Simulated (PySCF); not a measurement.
**C5H3F4P (SMILES C=C/C(F)=P\C(F)=C(F)F): density, localisation and related maps**

```tsv
atom	x (Å)	y (Å)	z (Å)
C	2.6112	0.4734	0.4258
C	1.3423	0.2435	0.0778
C	0.5914	-0.8770	0.5631
F	1.2430	-1.6562	1.4572
P	-1.0006	-1.4089	0.2850
C	-1.5262	-0.2288	-1.0152
F	-0.7252	-0.0006	-2.0758
C	-2.7585	0.2749	-1.0290
F	-3.2971	1.0411	-1.9601
F	-3.6001	0.0825	-0.0227
H	3.1460	1.3292	0.0544
H	3.1427	-0.1886	1.0887
H	0.8267	0.9161	-0.5895
```

Geometry: GFN2-xTB.

Level of theory: CAM-B3LYP/def2-SVPD, SCF density, gas phase in PySCF.

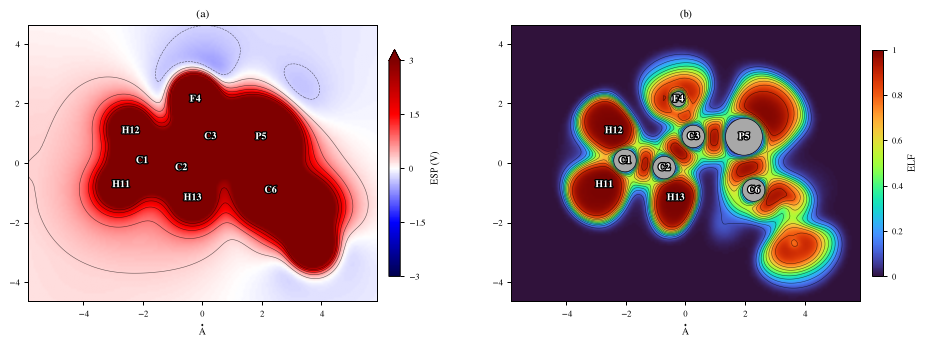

Figure 1. (a) electrostatic potential; (b) electron localisation function on the plane of atoms C2, C3 and P5. Grey discs cover the atomic cores in the ELF map.

Describe what can be read from this map.

Answer.
- Atoms in the plane: C, F, P and H.
- C–C (1.34 Å): the ELF peaks at about 0.95 between the atoms: a multiple bond.
- C–P (1.70 Å): the ELF peaks at about 0.95 between the atoms, as expected for a covalent bond.
- C–H (1.08 Å): the ELF climbs to about 1 towards the hydrogen, as it does in any bond to H: a covalent bond by its length.
- C–C (1.43 Å): the ELF peaks at about 0.95 between the atoms: a covalent bond.
- C–P (1.83 Å): the ELF peaks at about 0.95 between the atoms: a shared electron pair.
- The ELF also peaks beside F9, P5 and F4, away from the bonds: lone-pair regions.
- In this plane, outside the dense part of the molecule, the potential is most negative (−0.5 V) near F4.

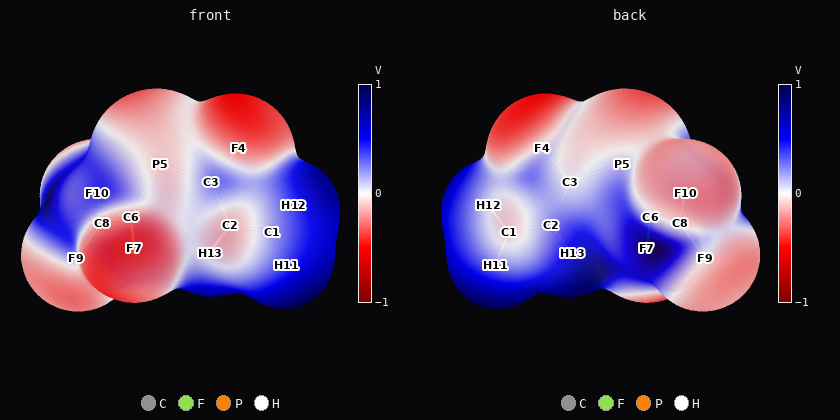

Figure 2. The molecular electrostatic potential painted on the density surface at 0.001 e/bohr³, seen from the front and from behind; the colour scale runs from red (negative) to blue (positive).

Describe the electrostatic potential map.

Answer. The most negative region (about −0.5 V) lies over F4, the most positive (about +1.0 V) over C8, H11 and H13.

What dipole moment does the calculation give?

Answer. Its dipole moment is 1.78 D.

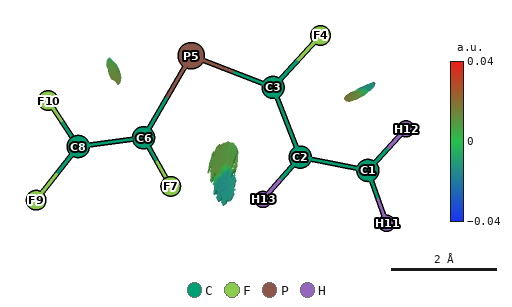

Figure 3. Non-covalent interaction (NCI) plot: the surface where the reduced density gradient is 0.5, for densities under 0.05 a.u., coloured by sign(λ₂)ρ; seen across its widest extent.

Identify the weak interactions.

Answer.
- Between H13 and C2 on one side and F7 on the other: a weak contact, attractive (blue-green) on one side and crowded (olive to red) on the other
- Between F4 and C3 on one side and C1 and H12 on the other: a weak contact, attractive (blue-green) on one side and crowded (olive to red) on the other
- Between P5 on one side and F10 and C8 on the other: a weak contact (green)

Cost: the TDDFT CAM-B3LYP/def2-SVPD run behind this (13 atoms in its input) took 74 s of wall time on one thread of Arm Neoverse V1, with a peak memory of 1.1 GiB. The host was shared, so the time is rough.
